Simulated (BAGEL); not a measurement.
# [P2H3F2]+ (SMILES F[PH+](F)P): levels of theory compared

We compute a comparison of 3 runs (B3LYP/cc-pVDZ, PBE0/cc-pVDZ, RI-MP2/cc-pVDZ) of [P2H3F2]+. 

The calculation is run with BAGEL 1.2.2.

1 further run of the same task is left out (it didn't finish).

## (1) Starting point

[P2H3F2]+ has 7 atoms, charge +1, and is taken as a singlet. As SMILES, `F[PH+](F)P`. Geometry: relaxed at GFN2-xTB. This is one conformer, not always the lowest.

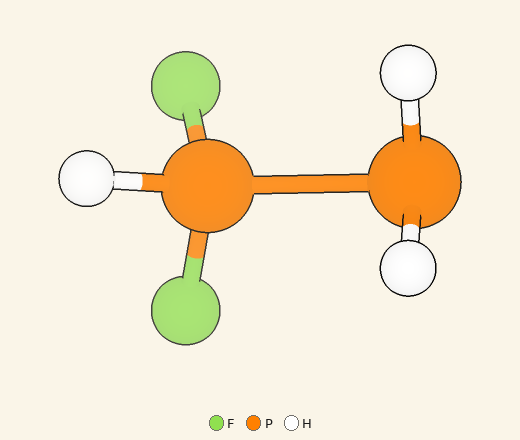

Viewed from a chosen angle; fluorine green, phosphorus orange, hydrogen white.

## (2) The energy at B3LYP/cc-pVDZ (density fitting with qzvpp-jkfit) (run 1)

input.json reads:

```json
{ "bagel": [

{
  "title": "molecule",
  "basis": "cc-pvdz.json",
  "df_basis": "qzvpp-jkfit",
  "angstrom": true,
  "geometry": [
    { "atom": "F", "xyz": [      -0.183070,      -1.087060,       1.572570 ] },
    { "atom": "P", "xyz": [       0.488390,      -0.343800,       0.365870 ] },
    { "atom": "F", "xyz": [       0.968820,      -1.592860,      -0.451790 ] },
    { "atom": "P", "xyz": [      -1.215030,       0.426790,      -0.797130 ] },
    { "atom": "H", "xyz": [       1.711390,      -0.041610,       0.985950 ] },
    { "atom": "H", "xyz": [      -1.384590,       1.544050,       0.041320 ] },
    { "atom": "H", "xyz": [      -0.385920,       1.094490,      -1.716800 ] }
  ]
},

{ "title": "ks", "xc_func": "b3lyp", "charge": 1 },

{ "title": "print", "file": "orbitals.molden", "orbitals": true }

]}
```

The basis set cc-pVDZ is read from a file made from the Basis Set Exchange's data (not shown).

Launch:

```bash
$ BAGEL_NUM_THREADS=1 BAGEL input.json > input.out
```

Output:

```text
* using 1 threads per process

  ===============================================================
  ===============================================================

  *** Geometry ***

[... 20 lines left out ...]
    * Removing 11710 points whose weight is below 1.00e-10
[... 2 lines left out ...]
  === Nuclear Repulsion ===
   246.1517074520

       - DIIS with orbital gradients will be used.

  === KS iteration (b3lyp / cc-pvdz.json) ===
      0       -856.58216050          0.11139711           0.26
      1       -792.47881362          0.13764127           0.24
      2       -704.42117433          0.24075143           0.24
[... 18 lines of this table left out ...]
     21       -883.95479067          0.00000001           0.24
    * SCF iteration converged.

    * Permanent dipole moment:
           (   -0.151858,    -1.667274,     0.331858) a.u.

    * METHOD: KS                                   5.73

    * METHOD: PRINT                                0.01

  ===============================================================
```

Wall time 6.3 s (1 thread of Arm Neoverse V2, shared host); peak memory 0.37 GiB.

## (3) A single-point energy at PBE0/cc-pVDZ (density fitting with qzvpp-jkfit) (run 2)

job.json reads:

```json
{ "bagel" : [

{
  "title" : "molecule",
  "basis" : "cc-pvdz.json",
  "df_basis" : "qzvpp-jkfit",
  "angstrom" : "true",
  "geometry" : [
    { "atom" : "F", "xyz" : [      -0.183070,      -1.087060,       1.572570 ] },
    { "atom" : "P", "xyz" : [       0.488390,      -0.343800,       0.365870 ] },
    { "atom" : "F", "xyz" : [       0.968820,      -1.592860,      -0.451790 ] },
    { "atom" : "P", "xyz" : [      -1.215030,       0.426790,      -0.797130 ] },
    { "atom" : "H", "xyz" : [       1.711390,      -0.041610,       0.985950 ] },
    { "atom" : "H", "xyz" : [      -1.384590,       1.544050,       0.041320 ] },
    { "atom" : "H", "xyz" : [      -0.385920,       1.094490,      -1.716800 ] }
  ]
},

{
  "title" : "ks",
  "xc_func" : "pbe0",
  "charge" : 1
},

{
  "title" : "print",
  "file" : "orbitals.molden",
  "orbitals" : "true"
}

]}
```

The basis set cc-pVDZ is read from a file made from the Basis Set Exchange's data (not shown).

Launch:

```bash
$ BAGEL_NUM_THREADS=1 BAGEL job.json > job.out
```

Output:

```text
* using 1 threads per process

  ===============================================================
  ===============================================================

  *** Geometry ***

[... 20 lines left out ...]
    * Removing 11710 points whose weight is below 1.00e-10
[... 2 lines left out ...]
  === Nuclear Repulsion ===
   246.1517074520

       - DIIS with orbital gradients will be used.

  === KS iteration (pbe0 / cc-pvdz.json) ===
      0       -856.15716690          0.11112905           0.26
      1       -784.19970744          0.15188890           0.24
      2       -710.97838395          0.20899729           0.24
[... 15 lines of this table left out ...]
     18       -883.47346291          0.00000000           0.24
    * SCF iteration converged.

    * Permanent dipole moment:
           (   -0.187223,    -1.695514,     0.318939) a.u.

    * METHOD: KS                                   5.01

    * METHOD: PRINT                                0.01

  ===============================================================
```

Run time: 5.4 s. Hardware: 1 thread of Arm Neoverse V2, shared host; peak memory 0.37 GiB.

## (4) A single-point energy at RI-MP2/cc-pVDZ (density fitting with qzvpp-jkfit) (run 3)

job.json reads:

```json
{ "bagel": [

{
  "title": "molecule",
  "basis": "cc-pvdz.json",
  "df_basis": "qzvpp-jkfit",
  "angstrom": true,
  "geometry": [
    { "atom": "F", "xyz": [      -0.183070,      -1.087060,       1.572570 ] },
    { "atom": "P", "xyz": [       0.488390,      -0.343800,       0.365870 ] },
    { "atom": "F", "xyz": [       0.968820,      -1.592860,      -0.451790 ] },
    { "atom": "P", "xyz": [      -1.215030,       0.426790,      -0.797130 ] },
    { "atom": "H", "xyz": [       1.711390,      -0.041610,       0.985950 ] },
    { "atom": "H", "xyz": [      -1.384590,       1.544050,       0.041320 ] },
    { "atom": "H", "xyz": [      -0.385920,       1.094490,      -1.716800 ] }
  ]
},

{ "title": "hf", "charge": 1 },

{ "title": "mp2", "charge": 1, "ncore": 12 }

]}
```

The basis set cc-pVDZ is read from a file made from the Basis Set Exchange's data (not shown).

Launch:

```bash
$ BAGEL_NUM_THREADS=1 BAGEL job.json > job.out
```

Output:

```text
* using 1 threads per process

  ===============================================================
  ===============================================================

  *** Geometry ***

[... 31 lines left out ...]
    * SCF iteration converged.
[... 1 line left out ...]
    * Permanent dipole moment:
[... 2 lines left out ...]
    * METHOD: HF                                   0.76

  *** RHF ***

  === Nuclear Repulsion ===
   246.1517074520

      * DIIS with orbital gradients will be used.

  === RHF iteration (cc-pvdz.json) ===
      0       -881.84615979          0.00000000           0.05
    * SCF iteration converged.

    * Permanent dipole moment:
           (   -0.214911,    -1.927946,     0.361203) a.u.

  === DF-MP2 calculation ===

    * freezing 12 orbitals
    * 3-index integral transformation done
    * assembly done

      MP2 correlation energy:   -0.6085097773      0.03

      MP2 total energy:       -882.4546695639

    * METHOD: MP2                                  0.13

  ===============================================================
```

Run time: 1.2 s. Hardware: 1 thread of Arm Neoverse V2, shared host; peak memory 0.11 GiB.

## (5) Overview of the runs

| run | level | frozen core orbitals | energy (Eh) | HOMO energy (eV) | LUMO energy (eV) | HOMO–LUMO gap (eV) | wall time |
| --- | --- | --- | --- | --- | --- | --- | --- |
| 1 | B3LYP/cc-pVDZ (density fitting with qzvpp-jkfit) | – | -883.954791 | -14.59 | -8.35 | 6.24 | 6.3 s |
| 2 | PBE0/cc-pVDZ (density fitting with qzvpp-jkfit) | – | -883.473463 | -14.82 | -8.17 | 6.64 | 5.4 s |
| 3 | RI-MP2/cc-pVDZ (density fitting with qzvpp-jkfit) | 12 | -882.454670 | – | – | – | 1.2 s |

## (6) Results

```
                                           quantity          value
                                run 3: total energy  -882.45467 Eh
run 3: correlation energy (12 core orbitals frozen)     -608.5 mEh
```

In words: Totals of different functionals can't be ranked against each other. All runs together took 13 s, the longest 6.3 s.
